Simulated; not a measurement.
# CHBeN (SMILES [BeH][C]#N): what the fields show

```yaml
atoms:
  - { symbol: C, position_ang: [0.0000, 0.0000, -0.8665] }
  - { symbol: Be, position_ang: [0.0000, 0.0000, 0.7930] }
  - { symbol: N, position_ang: [0.0000, 0.0000, -2.0424] }
  - { symbol: H, position_ang: [0.0000, 0.0000, 2.1159] }
```

Geometry: BLYP-D3(BJ)/def2-SVP.

The calculation used isolated molecule in a Gaussian basis; Kohn-Sham density functional theory, functional PBE0.

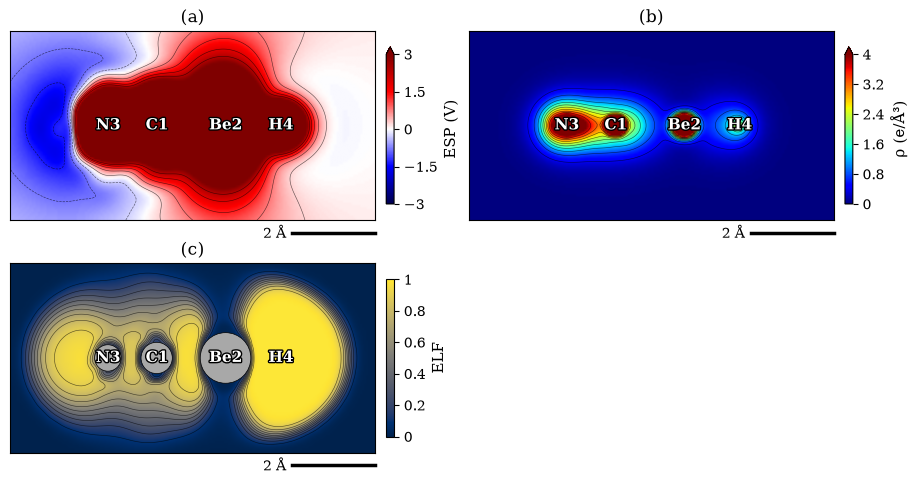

Figure 1. (a) electrostatic potential; (b) total electron density; (c) electron localisation function on a plane that holds the molecular axis. Grey discs cover the atomic cores in the ELF map.

Read the bonding off the picture.

Answer.
- Atoms in the plane: C, Be, N and H.
- C–N (1.18 Å): ρ is about 3.6 e/Å³ halfway; the ELF peaks at about 0.85 between the atoms: a multiple bond.
- C–Be (1.66 Å): ρ is about 1 e/Å³ halfway; the ELF peaks at about 1 between the atoms, as expected for a shared but strongly polarised pair.
- Be–H (1.32 Å): ρ is about 0.71 e/Å³ halfway; the ELF climbs to about 1 towards the hydrogen.
- The ELF also peaks beside N3, away from the bonds: lone-pair regions.
- In this plane, outside the dense part of the molecule, the potential is most negative (−1.7 V) near N3.

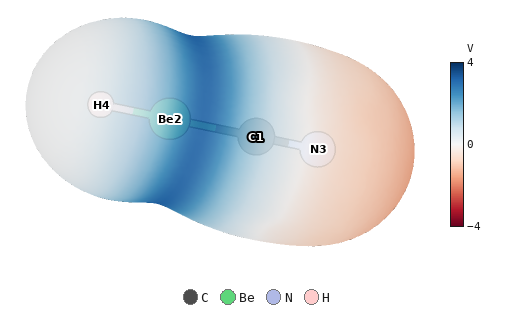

Figure 2. The electrostatic potential painted on the density surface at 0.002 e/bohr³, seen at a tilt; the colour scale runs from red (negative) to blue (positive).

Describe the electrostatic potential map.

Answer. The most negative region (about −1.6 V) lies over N3, the most positive (about +3.2 V) over Be2. N3 is a likely acceptor of a hydrogen bond.

How polar is the molecule by this calculation?

Answer. Its dipole moment is 2.59 D.

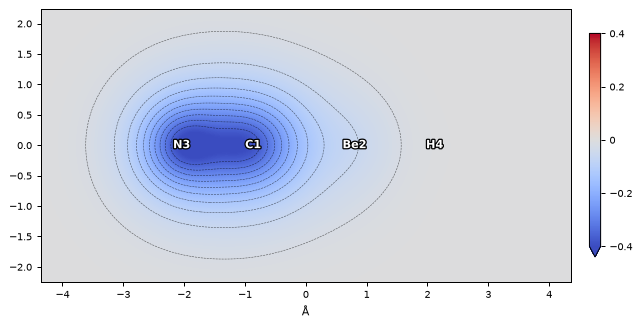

Figure 3. The HOMO−1 on a plane 0.8 Å above a plane that holds the molecular axis (values in Å⁻³ᐟ²; the overall sign is arbitrary).

What is the character of this orbital?

Answer. It lies mainly on N3 (about 50 %) and C1 (about 45 %); π-bonding across N3–C1. It is one of a degenerate set, so its orientation is arbitrary. Its energy is −10.07 eV.

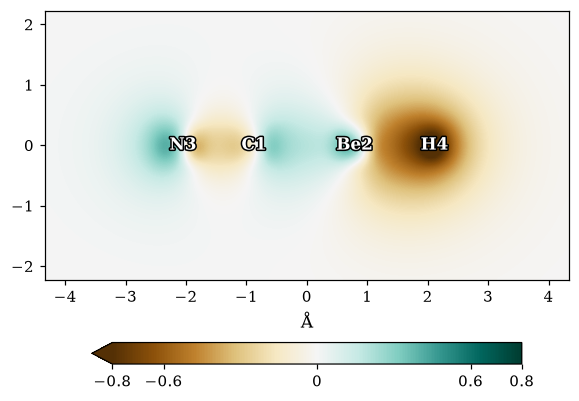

Figure 4. The HOMO on a plane that holds the molecular axis (values in Å⁻³ᐟ²; the overall sign is arbitrary).

Describe this orbital and give its energy.

Answer. By Hirshfeld shares it lies mainly on H4 (about 50 %), Be2 (about 35 %) and N3 (about 5 %); it is of σ type. Its energy is −10.00 eV.

Cost: the run behind this (4 atoms in its input) took 1.1 s (wall time) on one thread of Intel Xeon 6975P-C (Granite Rapids). Launch command: `dft run input.yaml --threads 1 --pin off --max-ram 2610MiB --events-out events.jsonl --progress --plain --runs-dir runs`. The host was shared, and the program was a development build.
